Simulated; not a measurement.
# Ag2B3: candidate structures, part 4 of 4

Aim: relax 2 candidate structures of Ag2B3 by the same steps and rank them by energy.

DFT PBE, scalar-relativistic, plane waves, PAW.

**7. Relaxing cell and atoms (candidate B)**

File input.yaml:

```yaml
crystal:
  lattice:
    - [2.9740731905, 0.0, 0.0]
    - [-1.4870365953, 2.5756229357, 0.0]
    - [0.0, 0.0, 7.7046921173]
  atoms:
    - { symbol: Ag, position: [0.3333333333, 0.6666666667, 0.2073090877] }
    - { symbol: Ag, position: [0.6666666667, 0.3333333333, 0.7926909123] }
    - { symbol: B, position: [0.0, 0.0, 0.0] }
    - { symbol: B, position: [0.3333333333, 0.6666666667, 0.5108015082] }
    - { symbol: B, position: [0.6666666667, 0.3333333333, 0.4891984918] }
basis:
  ecutwfc: 420
kpoints:
  mp_grid: { grid: [12, 12, 6] }
hamiltonian:
  xc: pbe
scf:
  occupations: { method: gaussian, width: 0.1 }
output:
  forces: true
  stress: true
  eigenvalues: true
relax:
  adjacent_minimum: "off"
  f_tol: 0.01
  max_steps: 80
  cell: { stress_tol: 0.05 }
```

Command:

```
> dft run input.yaml --threads 1 --pin off --max-ram 2560MiB --backend cpu --events-out ev --progress --plain --runs-dir out
```

Standard output:

```text
Warning: RAYON_NUM_THREADS=1 ignored (pool sized by the plan → 1); use --threads N
Engine: dft, aarch64-unknown-linux-gnu
Pseudopotentials: kind: paw
Pseudopotential: Ag, paw, valence charge 19, recommended cutoff 420 eV (normal), Ag.paw
Pseudopotential: B, paw, valence charge 3, recommended cutoff 420 eV (normal), B.paw
Functional definition: PBE
  parameter kappa = 0.804
  parameter beta = 0.06672455060314922
  exchange = pbe_x(kappa = kappa, mu = beta*pi^2/3)
  correlation = pbe_c(beta = beta)
Crystal: 5 atoms, lattice volume = 59.019 Å³
Basis set: ecut = 420 eV, 1141 PW (Γ), exchange–correlation on 40×40×108 points (8 copies of the dense FFT grid, shifted against one another)
Bands: 29, of which v1, the nominal top of the filled ones, is band 24 counted from 1 (23 counted from 0)
Symmetry: 12 space group operations
Space group: P-3m1 (ITA 164), of the structure as read, at distance tolerance 3.9e-5 Å
k-points: 100 of 864
Non-local potential: Ag, projectors of the file, l = 0: 3, l = 1: 2, l = 2: 2, l = 3: 1
Non-local potential: B, projectors of the file, l = 0: 2, l = 1: 2, l = 2: 1
PAW form: soft (Blöchl's): semilocal exchange-correlation on the pseudo side does not see the compensation charge
PAW one-centre angular grid: Ag, 590 points (default); XC on 64 Gauss nodes
PAW one-centre angular grid: B, 110 points (default); XC on 64 Gauss nodes
Initial density: superposition of atomic densities (neutral atoms: chi_scale 0, normalization atom), corrected by the library's trained network
Initial wavefunctions: pseudopotential atomic-orbital guess
Functional: x = pbe(κ = 0.804, μ = 0.2195149727645171), c = pbe(β = 0.06672455060314922)
SCF iter   1: F=—  HF=-15644.671396 eV  |F-HF|=—  |Δ(HF+E_count)|=         —  Δρ=4.40e-3  dr2=1.76e-2  ethr=1.77e-3  ⟨swp⟩=5.4  Hψ=10425  notcnv=0
preconditioner: auto → Kerker (q_TF=auto, 2.627 Å⁻¹)  [metal: Δε(μ)=0.022 eV  Ē_g=8.983 eV  σ=0.100 eV  W_gap=0.12  n_scr=24 (ndim 8)  ℏωp=26.9 eV  f_vac=0.000  D(μ)=2.63/eV (n_scr^D=24)]
SCF iter   2: F=—  HF=-15644.671441 eV  |F-HF|=—  |Δ(HF+E_count)|=   4.43e-5  Δρ=2.45e-3  dr2=7.05e-3  ethr=3.74e-5  ⟨swp⟩=1.4  Hψ=3738  notcnv=0
SCF iter   3: F=—  HF=-15644.671265 eV  |F-HF|=—  |Δ(HF+E_count)|=   1.76e-4  Δρ=4.61e-4  dr2=2.26e-4  ethr=1.50e-5  ⟨swp⟩=1.0  Hψ=2799  notcnv=0
SCF iter   4: F=—  HF=-15644.671264 eV  |F-HF|=—  |Δ(HF+E_count)|=   1.10e-6  Δρ=1.76e-4  dr2=1.73e-5  ethr=4.81e-7  ⟨swp⟩=2.5  Hψ=4265  notcnv=0
SCF iter   5: F=—  HF=-15644.671277 eV  |F-HF|=—  |Δ(HF+E_count)|=   1.32e-5  Δρ=3.49e-5  dr2=7.63e-7  ethr=3.67e-8  ⟨swp⟩=2.1  Hψ=4255  notcnv=0
SCF iter   6: F=-15644.671277 eV  HF=-15644.671277 eV  |F-HF|=5.08e-9  |Δ(HF+E_count)|=   6.20e-9  Δρ=7.11e-6  dr2=2.28e-8  ethr=2.13e-10  ⟨swp⟩=7.0  Hψ=11720  notcnv=0
SCF 1 converged in 6 iterations: F = -15644.671277 eV  dr2 = 2.28e-8
relax step   1: F+E_penalty+E_count = -15644.67127705 eV  Δ(F+E_penalty+E_count) = +0.000e0 eV  max|allowed force component| = 4.511e-2 eV/Å  Δτ_max = 0.0000 Å  P = +0.120 GPa  Ω = 59.019 Å³  (6 SCF iters, dr2 threshold 1.00e-7 eV, accepted)
Crystal: 5 atoms, lattice volume = 59.191 Å³
Initial density: handed on by an earlier stage of this run
Initial wavefunctions: those handed on with the density
iter 1 solved again at ethr=1.09e-5 eV; its pass at ethr=3.10e-3 eV (dr2=5.12e-3 eV) is discarded
SCF iter   1: F=—  HF=-15644.675654 eV  |F-HF|=—  |Δ(HF+E_count)|=         —  Δρ=1.70e-3  dr2=5.37e-3  ethr=1.09e-5  ⟨swp⟩=2.1  Hψ=13406  notcnv=0
preconditioner: auto → Kerker (q_TF=auto, 2.625 Å⁻¹)  [metal: Δε(μ)=0.008 eV  Ē_g=8.972 eV  σ=0.100 eV  W_gap=0.05  n_scr=24 (ndim 8)  ℏωp=26.9 eV  f_vac=0.000  D(μ)=2.61/eV (n_scr^D=24)]
SCF iter   2: F=—  HF=-15644.675248 eV  |F-HF|=—  |Δ(HF+E_count)|=   4.06e-4  Δρ=8.49e-4  dr2=1.82e-3  ethr=1.09e-5  ⟨swp⟩=1.0  Hψ=2900  notcnv=0
SCF iter   3: F=—  HF=-15644.675049 eV  |F-HF|=—  |Δ(HF+E_count)|=   1.99e-4  Δρ=2.59e-4  dr2=1.31e-4  ethr=3.87e-6  ⟨swp⟩=1.0  Hψ=2900  notcnv=0
SCF iter   4: F=—  HF=-15644.675048 eV  |F-HF|=—  |Δ(HF+E_count)|=   1.52e-6  Δρ=9.41e-5  dr2=4.15e-6  ethr=2.80e-7  ⟨swp⟩=1.0  Hψ=2912  notcnv=0
iter 5 did not close the SCF: its close was put off for the readings that it lacked (scf_convergence_deferred on its scf_iter line)
SCF iter   5: F=-15644.675046 eV  HF=-15644.675047 eV  |F-HF|=2.14e-7  |Δ(HF+E_count)|=   8.28e-7  Δρ=2.58e-5  dr2=3.67e-7  ethr=8.83e-9  ⟨swp⟩=2.0  Hψ=4612  notcnv=0
SCF iter   6: F=-15644.675047 eV  HF=-15644.675047 eV  |F-HF|=1.78e-9  |Δ(HF+E_count)|=   3.54e-8  Δρ=5.04e-6  dr2=2.02e-8  ethr=7.80e-10  ⟨swp⟩=2.6  Hψ=11984  notcnv=0
SCF 2 converged in 6 iterations: F = -15644.675047 eV  dr2 = 2.02e-8
relax step   2: F+E_penalty+E_count = -15644.67504666 eV  Δ(F+E_penalty+E_count) = -3.770e-3 eV  max|allowed force component| = 2.197e-2 eV/Å  Δτ_max = 0.0060 Å  P = +0.006 GPa  Ω = 59.191 Å³  energy of the carried Pulay correction = -1.666e-4 eV  (6 SCF iters, dr2 threshold 5.00e-7 eV, accepted)
Crystal: 5 atoms, lattice volume = 59.269 Å³
Basis set: ecut = 420 eV, 1143 PW (Γ), exchange–correlation on 40×40×108 points (8 copies of the dense FFT grid, shifted against one another)
iter 1 solved again at ethr=3.30e-6 eV; its pass at ethr=3.10e-3 eV (dr2=1.55e-3 eV) is discarded
SCF iter   1: F=—  HF=-15644.676116 eV  |F-HF|=—  |Δ(HF+E_count)|=         —  Δρ=1.02e-3  dr2=1.62e-3  ethr=3.30e-6  ⟨swp⟩=2.0  Hψ=13439  notcnv=0
preconditioner: auto → Kerker (q_TF=auto, 2.625 Å⁻¹)  [metal: Δε(μ)=0.010 eV  Ē_g=8.942 eV  σ=0.100 eV  W_gap=0.06  n_scr=24 (ndim 8)  ℏωp=26.9 eV  f_vac=0.000  D(μ)=2.62/eV (n_scr^D=24)]
SCF iter   2: F=—  HF=-15644.676008 eV  |F-HF|=—  |Δ(HF+E_count)|=   1.08e-4  Δρ=5.32e-4  dr2=5.71e-4  ethr=3.30e-6  ⟨swp⟩=1.0  Hψ=2900  notcnv=0
SCF iter   3: F=—  HF=-15644.675954 eV  |F-HF|=—  |Δ(HF+E_count)|=   5.46e-5  Δρ=1.64e-4  dr2=5.07e-5  ethr=1.21e-6  ⟨swp⟩=1.0  Hψ=2900  notcnv=0
SCF iter   4: F=—  HF=-15644.675954 eV  |F-HF|=—  |Δ(HF+E_count)|=   5.97e-7  Δρ=5.49e-5  dr2=1.61e-6  ethr=1.08e-7  ⟨swp⟩=1.0  Hψ=2900  notcnv=0
iter 5 did not close the SCF: its close was put off for the readings that it lacked (scf_convergence_deferred on its scf_iter line)
SCF iter   5: F=-15644.675954 eV  HF=-15644.675954 eV  |F-HF|=9.07e-8  |Δ(HF+E_count)|=   3.03e-7  Δρ=1.73e-5  dr2=1.53e-7  ethr=3.42e-9  ⟨swp⟩=2.0  Hψ=4726  notcnv=0
SCF iter   6: F=-15644.675954 eV  HF=-15644.675954 eV  |F-HF|=4.40e-10  |Δ(HF+E_count)|=   1.95e-8  Δρ=2.98e-6  dr2=6.94e-9  ethr=3.25e-10  ⟨swp⟩=2.6  Hψ=11825  notcnv=0
SCF 3 converged in 6 iterations: F = -15644.675954 eV  dr2 = 6.94e-9
relax step   3: F+E_penalty+E_count = -15644.67595394 eV  Δ(F+E_penalty+E_count) = -9.073e-4 eV  max|allowed force component| = 2.929e-3 eV/Å  Δτ_max = 0.0052 Å  P = +0.093 GPa  Ω = 59.269 Å³  energy of the carried Pulay correction = -2.422e-4 eV  (6 SCF iters, dr2 threshold 5.00e-7 eV, accepted)
Crystal: 5 atoms, lattice volume = 59.339 Å³
iter 1 solved again at ethr=9.43e-7 eV; its pass at ethr=3.10e-3 eV (dr2=4.43e-4 eV) is discarded
SCF iter   1: F=—  HF=-15644.675930 eV  |F-HF|=—  |Δ(HF+E_count)|=         —  Δρ=4.37e-4  dr2=4.54e-4  ethr=9.43e-7  ⟨swp⟩=1.0  Hψ=10722  notcnv=0
preconditioner: auto → Kerker (q_TF=auto, 2.624 Å⁻¹)  [metal: Δε(μ)=0.010 eV  Ē_g=8.930 eV  σ=0.100 eV  W_gap=0.05  n_scr=24 (ndim 8)  ℏωp=26.8 eV  f_vac=0.000  D(μ)=2.64/eV (n_scr^D=24)]
SCF iter   2: F=—  HF=-15644.675906 eV  |F-HF|=—  |Δ(HF+E_count)|=   2.35e-5  Δρ=2.27e-4  dr2=1.56e-4  ethr=9.43e-7  ⟨swp⟩=1.0  Hψ=2900  notcnv=0
SCF iter   3: F=—  HF=-15644.675889 eV  |F-HF|=—  |Δ(HF+E_count)|=   1.69e-5  Δρ=4.76e-5  dr2=4.31e-6  ethr=3.33e-7  ⟨swp⟩=1.0  Hψ=2900  notcnv=0
SCF iter   4: F=—  HF=-15644.675893 eV  |F-HF|=—  |Δ(HF+E_count)|=   3.97e-6  Δρ=1.90e-5  dr2=1.80e-7  ethr=9.18e-9  ⟨swp⟩=1.4  Hψ=2951  notcnv=0
iter 5 did not close the SCF: its close was put off for the readings that it lacked (scf_convergence_deferred on its scf_iter line)
SCF iter   5: F=-15644.675893 eV  HF=-15644.675893 eV  |F-HF|=4.94e-9  |Δ(HF+E_count)|=   1.81e-8  Δρ=3.12e-6  dr2=9.14e-9  ethr=3.84e-10  ⟨swp⟩=2.7  Hψ=4468  notcnv=0
SCF iter   6: F=-15644.675893 eV  HF=-15644.675893 eV  |F-HF|=1.02e-10  |Δ(HF+E_count)|=  1.46e-10  Δρ=8.45e-7  dr2=4.40e-10  ethr=1.94e-11  ⟨swp⟩=1.9  Hψ=8772  notcnv=0
SCF 4 converged in 6 iterations: F = -15644.675893 eV  dr2 = 4.40e-10
relax step   4: F+E_penalty+E_count = -15644.67589330 eV  Δ(F+E_penalty+E_count) = +6.064e-5 eV  max|allowed force component| = 1.378e-3 eV/Å  Δτ_max = 0.0000 Å  P = -0.064 GPa  Ω = 59.339 Å³  energy of the carried Pulay correction = -3.092e-4 eV  (6 SCF iters, dr2 threshold 2.74e-8 eV, accepted)
Crystal: 5 atoms, lattice volume = 59.309 Å³
iter 1 solved again at ethr=1.76e-7 eV; its pass at ethr=3.10e-3 eV (dr2=8.26e-5 eV) is discarded
SCF iter   1: F=—  HF=-15644.675923 eV  |F-HF|=—  |Δ(HF+E_count)|=         —  Δρ=1.90e-4  dr2=8.56e-5  ethr=1.76e-7  ⟨swp⟩=1.0  Hψ=10717  notcnv=0
preconditioner: auto → Kerker (q_TF=auto, 2.625 Å⁻¹)  [metal: Δε(μ)=0.003 eV  Ē_g=8.924 eV  σ=0.100 eV  W_gap=0.02  n_scr=24 (ndim 8)  ℏωp=26.8 eV  f_vac=0.000  D(μ)=2.69/eV (n_scr^D=24)]
SCF iter   2: F=—  HF=-15644.675933 eV  |F-HF|=—  |Δ(HF+E_count)|=   9.73e-6  Δρ=9.86e-5  dr2=2.96e-5  ethr=1.76e-7  ⟨swp⟩=1.0  Hψ=2900  notcnv=0
SCF iter   3: F=—  HF=-15644.675928 eV  |F-HF|=—  |Δ(HF+E_count)|=   4.88e-6  Δρ=2.12e-5  dr2=9.02e-7  ethr=6.29e-8  ⟨swp⟩=1.0  Hψ=2900  notcnv=0
SCF iter   4: F=—  HF=-15644.675928 eV  |F-HF|=—  |Δ(HF+E_count)|=   3.11e-7  Δρ=8.21e-6  dr2=3.25e-8  ethr=1.92e-9  ⟨swp⟩=1.3  Hψ=2938  notcnv=0
iter 5 did not close the SCF: its close was put off for the readings that it lacked (scf_convergence_deferred on its scf_iter line)
SCF iter   5: F=-15644.675928 eV  HF=-15644.675928 eV  |F-HF|=7.46e-10  |Δ(HF+E_count)|=   2.74e-9  Δρ=1.32e-6  dr2=1.51e-9  ethr=6.91e-11  ⟨swp⟩=2.7  Hψ=4515  notcnv=0
SCF iter   6: F=-15644.675928 eV  HF=-15644.675928 eV  |F-HF|=1.09e-11  |Δ(HF+E_count)|=  4.00e-11  Δρ=3.36e-7  dr2=6.98e-11  ethr=3.21e-12  ⟨swp⟩=1.1  Hψ=8329  notcnv=0
SCF 5 converged in 6 iterations: F = -15644.675928 eV  dr2 = 6.98e-11
relax step   5: F+E_penalty+E_count = -15644.67592788 eV  Δ(F+E_penalty+E_count) = -3.458e-5 eV  max|allowed force component| = 6.377e-5 eV/Å  Δτ_max = 0.0001 Å  P = -0.000 GPa  Ω = 59.309 Å³  energy of the carried Pulay correction = -2.805e-4 eV  (6 SCF iters, dr2 threshold 1.14e-8 eV, accepted)
Initial wavefunctions: pseudopotential atomic-orbital guess (no wavefunctions were taken with the density)
iter 1 solved again at ethr=1.78e-8 eV; its pass at ethr=3.10e-3 eV (dr2=8.38e-6 eV) is discarded
SCF iter   1: F=—  HF=-15644.676171 eV  |F-HF|=—  |Δ(HF+E_count)|=         —  Δρ=3.53e-5  dr2=1.04e-7  ethr=1.78e-8  ⟨swp⟩=3.6  Hψ=18348  notcnv=0
preconditioner: auto → Kerker (q_TF=auto, 2.625 Å⁻¹)  [metal: Δε(μ)=0.007 eV  Ē_g=8.930 eV  σ=0.100 eV  W_gap=0.04  n_scr=24 (ndim 8)  ℏωp=26.8 eV  f_vac=0.000  D(μ)=2.68/eV (n_scr^D=24)]
SCF iter   2: F=—  HF=-15644.676186 eV  |F-HF|=—  |Δ(HF+E_count)|=   1.51e-5  Δρ=1.84e-5  dr2=2.90e-8  ethr=2.21e-10  ⟨swp⟩=2.0  Hψ=4400  notcnv=0
SCF iter   3: F=—  HF=-15644.676186 eV  |F-HF|=—  |Δ(HF+E_count)|=   1.43e-7  Δρ=1.51e-6  dr2=3.23e-10  ethr=6.17e-11  ⟨swp⟩=2.0  Hψ=4445  notcnv=0
iter 4 did not close the SCF: its close was put off for the readings that it lacked (scf_convergence_deferred on its scf_iter line)
SCF iter   4: F=-15644.676186 eV  HF=-15644.676186 eV  |F-HF|=7.28e-12  |Δ(HF+E_count)|=  8.00e-10  Δρ=3.30e-7  dr2=4.55e-11  ethr=1.00e-12  ⟨swp⟩=2.1  Hψ=4487  notcnv=0
iter 5 did not close the SCF: its close was put off for the readings that it lacked (scf_convergence_deferred on its scf_iter line)
SCF iter   5: F=-15644.676186 eV  HF=-15644.676186 eV  |F-HF|=5.46e-12  |Δ(HF+E_count)|=  1.64e-11  Δρ=4.45e-8  dr2=2.17e-12  ethr=1.00e-12  ⟨swp⟩=1.0  Hψ=2900  notcnv=0
iter 6 did not close the SCF: its close was put off for the readings that it lacked (scf_convergence_deferred on its scf_iter line)
SCF iter   6: F=-15644.676186 eV  HF=-15644.676186 eV  |F-HF|=7.28e-12  |Δ(HF+E_count)|=  5.46e-12  Δρ=1.47e-8  dr2=2.22e-13  ethr=1.00e-12  ⟨swp⟩=1.0  Hψ=2900  notcnv=0
iter 7 did not close the SCF: its close was put off for the readings that it lacked (scf_convergence_deferred on its scf_iter line)
SCF iter   7: F=-15644.676186 eV  HF=-15644.676186 eV  |F-HF|=0.00e0  |Δ(HF+E_count)|=    0.00e0  Δρ=2.90e-9  dr2=5.79e-15  ethr=1.00e-12  ⟨swp⟩=1.0  Hψ=2900  notcnv=0
SCF iter   8: F=-15644.676186 eV  HF=-15644.676186 eV  |F-HF|=1.82e-12  |Δ(HF+E_count)|=  3.64e-12  Δρ=6.95e-10  dr2=2.83e-16  ethr=1.00e-12  ⟨swp⟩=1.4  Hψ=6760  notcnv=0
SCF 6 converged in 8 iterations: F = -15644.676186 eV  dr2 = 2.83e-16
relax step   6: F+E_penalty+E_count = -15644.67618598 eV  Δ(F+E_penalty+E_count) = -2.581e-4 eV  max|allowed force component| = 1.111e-4 eV/Å  Δτ_max = 0.0000 Å  P = +0.001 GPa  Ω = 59.309 Å³  stress off target by 9.93e-4 GPa  SCF on the basis re-selected at this cell (its energy is not comparable with the rows above)  (8 SCF iters)
basis re-selected at this cell: Δ(F+E_penalty+E_count) = -2.581e-4 eV, ΔP = +0.001 GPa vs the last step (what re-selecting the basis moved, of the pressure what is left beyond the Pulay correction that the steps carried, after the strain that the cell walked since its last selection, with what the two solves' SCF thresholds leave and, on support functions, any second-order correction that the steps lacked; it is no measure of the basis error at this ecutwfc). This SCF's stress stands 9.93e-4 GPa from its target on what of the cell is left free (relax.cell.stress_tol is 5.00e-2 GPa) and its largest allowed force component is 1.11e-4 eV/Å (relax.f_tol is 1.00e-2 eV/Å): within both
SCF converged after 8 iterations
Free energy (F): -15644.676186 eV
Harris-Foulkes:  -15644.676186 eV  (|F-HF|=1.82e-12)
Internal energy: -15644.662799 eV  (E = F + TS)
E sigma→0 (E₀):  -15644.669493 eV
Entropy (-TS):   -0.013387 eV (-2.677 meV/atom)
Fermi energy:    13.294261 eV
--- Per-component energies (eV) ---
  E_band       = -574.256234
  E_kinetic    = 1186.025734
  E_local      = -5813.690550  (includes V_loc(G=0)·N_el)
  E_nonlocal   = 195.376672
  E_hartree    = 2631.769821
  E_xc         = -462.921777
  E_vxc        = -580.145988  (∫ρ·V_xc dr)
  E_paw        = -8036.376425  (= ΣΔE_a)
  E_vpaw       = -825.362376  (= ΣTr[D̂ρ^β])
  E_aug_tail   = 0.000632  (compensation charges beyond the density's cutoff)
  E_ewald      = -5344.846906
  E_smearing   = -0.013387  (= −TS)
  E_closure    = -0.000000  (closes the sum)
  Σ components = -15644.676186   (vs F -15644.676186, Δ=0.00e0)
--- Forces (eV/Å), atoms counted from 1 ---
  atom   1  Ag    -0.00000000    -0.00000000     0.00011115
  atom   2  Ag     0.00000000     0.00000000    -0.00011115
  atom   3  B      0.00000000     0.00000000     0.00000000
  atom   4  B     -0.00000000    -0.00000000     0.00001176
  atom   5  B      0.00000000     0.00000000    -0.00001176
  max |Σ_I F_I| component: 5.55e-17 eV/Å
--- Stress (GPa, compression-positive) ---
        0.000993      -0.000000       0.000000
       -0.000000       0.000993       0.000000
        0.000000       0.000000       0.000460
  P = ⅓ Tr σ = 0.0008 GPa (0.008 kbar)
--- Band table (eV; the first three rows and the last of 100) ---
  k-point 0: bands = ["-79.4091", "-79.4089", "-42.9175", "-42.9121", "-42.8009", "-42.8009", "-42.8006", "-42.8006", "1.7226", "3.4442", "5.9574", "7.1324", "7.3786", "7.9314", "7.9314", "8.0840", "8.0840", "8.7470", "8.7470", "8.8331", "8.8331", "11.5966", "14.8349", "14.8349", "15.1167", "18.0937", "18.0937", "21.1018", "22.1736"]
  k-point 1: bands = ["-79.4091", "-79.4089", "-42.9175", "-42.9121", "-42.8009", "-42.8009", "-42.8006", "-42.8006", "1.7600", "3.3285", "6.0612", "7.1232", "7.4957", "7.9292", "7.9292", "8.0848", "8.0848", "8.7536", "8.7536", "8.8286", "8.8286", "11.2063", "14.8290", "14.8290", "15.5690", "18.1045", "18.1045", "20.7503", "22.1710"]
  k-point 2: bands = ["-79.4091", "-79.4089", "-42.9175", "-42.9122", "-42.8009", "-42.8009", "-42.8006", "-42.8006", "1.8476", "3.1043", "6.2280", "7.1136", "7.8112", "7.9251", "7.9251", "8.0861", "8.0861", "8.7705", "8.7705", "8.8159", "8.8159", "10.4783", "14.8172", "14.8172", "16.4672", "18.1259", "18.1259", "19.9870", "22.1658"]
  k-point 99: bands = ["-79.4003", "-79.4003", "-42.9024", "-42.9024", "-42.8663", "-42.8655", "-42.8649", "-42.8649", "5.7000", "6.2425", "6.2425", "7.1498", "7.6040", "7.6569", "7.6569", "8.0174", "8.0174", "8.1608", "9.1810", "9.1810", "9.8263", "12.0512", "12.4816", "12.4816", "15.1990", "15.1990", "15.2394", "18.8845", "18.8845"]
--- Relaxed structure (5 steps of the walk, 5 accepted, 1 SCFs on fresh bases) ---
  F+E_penalty+E_count = -15644.67618598 eV   max|allowed force component| = 1.111e-4 eV/Å   (the final SCF, on the basis selected at the relaxed cell)
  cell:  # Å, volume = 59.3091 Å³
    - [2.9632593999921566, 2.8762475498458785e-11, -1.6457163500817868e-18]
    - [-1.4816297000209873, 2.5662579183818592, 1.6457163500633525e-18]
    - [-4.263424931951594e-18, 2.461489532021699e-18, 7.799219914335118]
  atoms:
    - { symbol: Ag, position: [0.33333333333333337, 0.6666666666666666, 0.206974281598868] }
    - { symbol: Ag, position: [0.6666666666666665, 0.3333333333333333, 0.793025718401132] }
    - { symbol: B, position: [-9.445110388252697e-34, -2.031395826423499e-34, 2.2603106172724338e-20] }
    - { symbol: B, position: [0.33333333333333337, 0.6666666666666666, 0.509354878184036] }
    - { symbol: B, position: [0.6666666666666665, 0.3333333333333333, 0.49064512181596404] }
```

Run time: 43 s. Hardware: 1 thread of Arm Neoverse V2, shared host; peak memory 0.41 GiB.

The steps of the relaxation:

```
step  energy from step 1 (eV/cell)  largest force component (eV/Å)  pressure (GPa)  volume (Å³)
   1                        0.0000                          0.0451            0.12        59.02
   2                       -0.0038                          0.0220            0.01        59.19
   3                       -0.0047                          0.0029            0.09        59.27
   4                       -0.0046                          0.0014           -0.06        59.34
   5                       -0.0047                          0.0001            0.00        59.31
   6                       -0.0049                          0.0001            0.00        59.31
```

Step 1 is the start. Step 6 repeats the geometry before it on a plane-wave basis chosen anew for that cell, so its energy need not be comparable with the rows above.

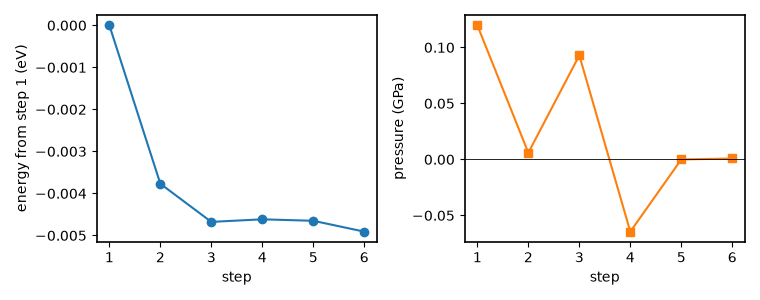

Energy and pressure along the relaxation.

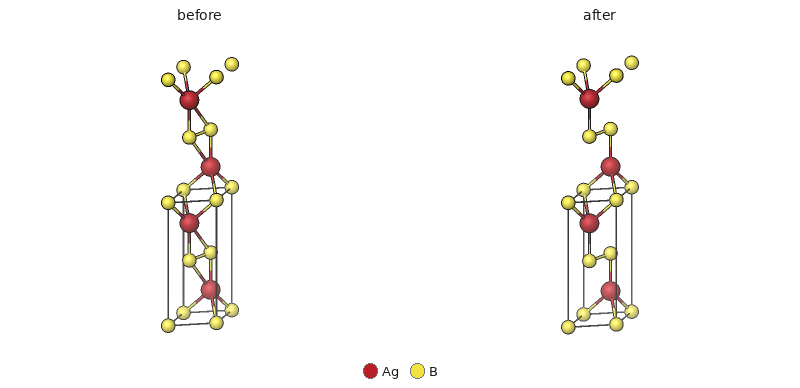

Before and after, at one scale.

|  | before | after | change |
| --- | --- | --- | --- |
| a (Å) | 2.974 | 2.963 | -0.4 % |
| b (Å) | 2.974 | 2.963 | -0.4 % |
| c (Å) | 7.705 | 7.799 | +1.2 % |
| volume (Å³/atom) | 11.80 | 11.86 | +0.5 % |
| shortest distance (Å) | 1.725 | 1.717 | -0.5 % |
| space group (0.01 Å) | P-3m1 | P-3m1 | same |

The run keeps the 12 symmetry operations of the start, so it could not have lowered the symmetry.

**8. Results**

This closing draws on all 4 parts.

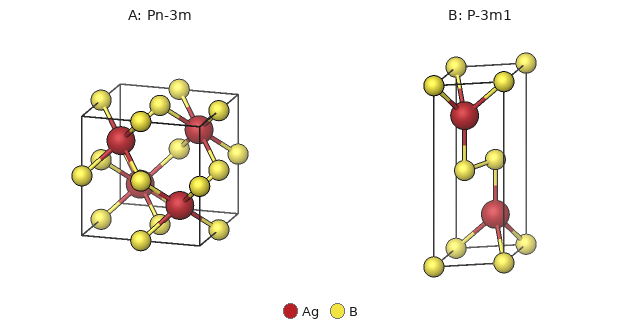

The relaxed structures, one cell each, at one scale.

Formation energies count from the elements, computed with the same settings in runs not shown here.

| candidate | start | space group at the end | atoms | volume (Å³/atom) | energy above the lowest (meV/atom) | gap on the mesh (eV) | formation energy (eV/atom) |
| --- | --- | --- | --- | --- | --- | --- | --- |
| B | A-type sesquioxide type (P-3m1, No. 164) | P-3m1 | 5 | 11.86 | 0.0 | 0.00 | +0.835 |
| A | Mg3P2 type (Pn-3m, No. 224) | Pn-3m | 10 | 13.50 | 644.7 | 0.00 | +1.480 |

**Reading.** B (P-3m1) is lowest, 645 meV/atom under A. Other structures, not tried here, may lie lower. The lowest formation energy here, +0.84 eV/atom, is positive, so the elements lie lower than the structures tried; another structure of the compound can lie lower.
